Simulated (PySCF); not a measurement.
## Run report: H₂, frequency calculation

H₂, computed with RKS-based B3LYP, H def2-TZVP; non-relativistic Hamiltonian; density fitting (PySCF 2.14.0).

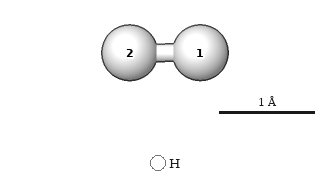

**Figure 1.** The structure (ball-and-stick view, seen on its broad side; atoms are numbered from 1 in the order of the input).

The input
```python
from pyscf import gto, scf, dft
mol = gto.M(atom='''
H     -0.000000     0.000000    -0.371857
H      0.000000    -0.000000     0.371857''',
    basis={'H': 'def2-TZVP'},
    charge=0, spin=0)
mf = dft.RKS(mol, xc='B3LYP')
mf.grids.atom_grid = (75, 302)
aux = {'H': 'def2-universal-JKFIT'}
mf = mf.density_fit(auxbasis=aux)
mf.conv_tol = 1e-09
mf.diis_space = 10
mf.max_cycle = 60
mf.verbose = 4
mf.kernel()
```

The script is an equivalent of the set-up of the self-consistent field. The run itself was carried out by a driver, which started from the orbitals of the step before it where there was one and computed the further properties.

Machine: 2 threads of Arm Neoverse V2, 24 GiB of memory available, shared host.

Command:
```bash
OMP_NUM_THREADS=2 python axn.py task.json out
```

The program's output
```
init E= -1.17967500808282
  HOMO = -0.43402314803814  LUMO = 0.0577289178917544  gap/eV = 13.38126
cycle= 1 E= -1.17967500808282  delta_E=    0  |g|= 6.38e-10  |ddm|= 2.81e-09
  HOMO = -0.43402314716487  LUMO = 0.0577289182337378  gap/eV = 13.38126
Extra cycle  E= -1.17967500808282  delta_E= 3.11e-15  |g|= 1.37e-10  |ddm|= 5.8e-10
converged SCF energy = -1.17967500808282
```

Key numbers

```tsv
quantity	value
outcome	converged
total energy	−1.179675 hartree
HOMO	−11.81 eV
LUMO	1.57 eV
zero-point energy	0.010076 hartree
dipole moment	0.00 D
wavenumbers, lowest and highest	4423 cm⁻¹
wall time	0.6 s (CPU time 0.8 s)
peak memory	0.28 GiB
```
